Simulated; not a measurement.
# States layer by layer in two layers of 2H-VSSe

The density of states of two layers of 2H-VSSe, projected onto the atoms of each layer (LDA, 24 × 24 k-points in the plane). Symbols along the top name the layers, the dashed line is the Fermi level. The brightest or darkest 1 % of values share one colour.

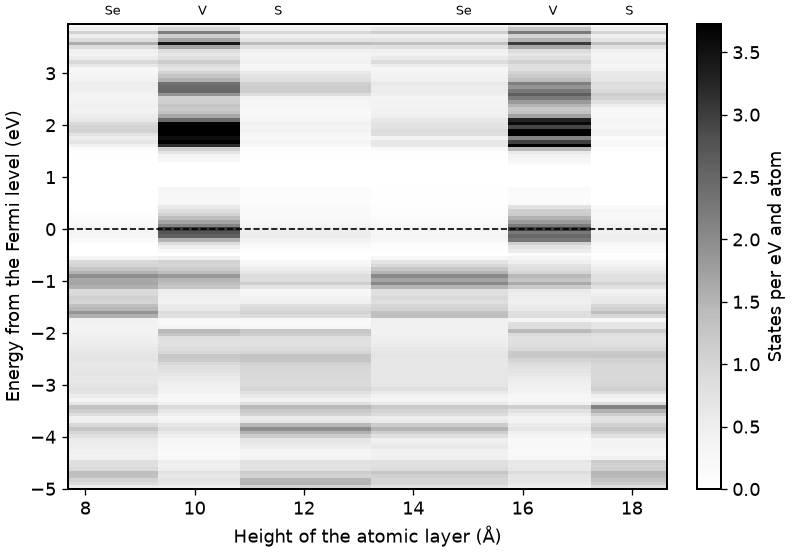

Within 1 eV of the Fermi level the V layers at 10.1 and 16.6 Å have the most states, 0.99 per eV and atom, and the S layers at 11.5 and 18.0 Å the fewest, 0.27. The sheet is a model: the run doesn't tell whether it can be made.

Values given without a source come from calculations.

Measured cost: 1.9 min on 4 threads of Intel Xeon Platinum 8259CL at 2.50GHz (Skylake/Cascade Lake), shared host (SCF and DOS, LDA, spin-polarised, VSeS, 6 atoms, k-mesh 24×24×1, cutoff 420 eV).
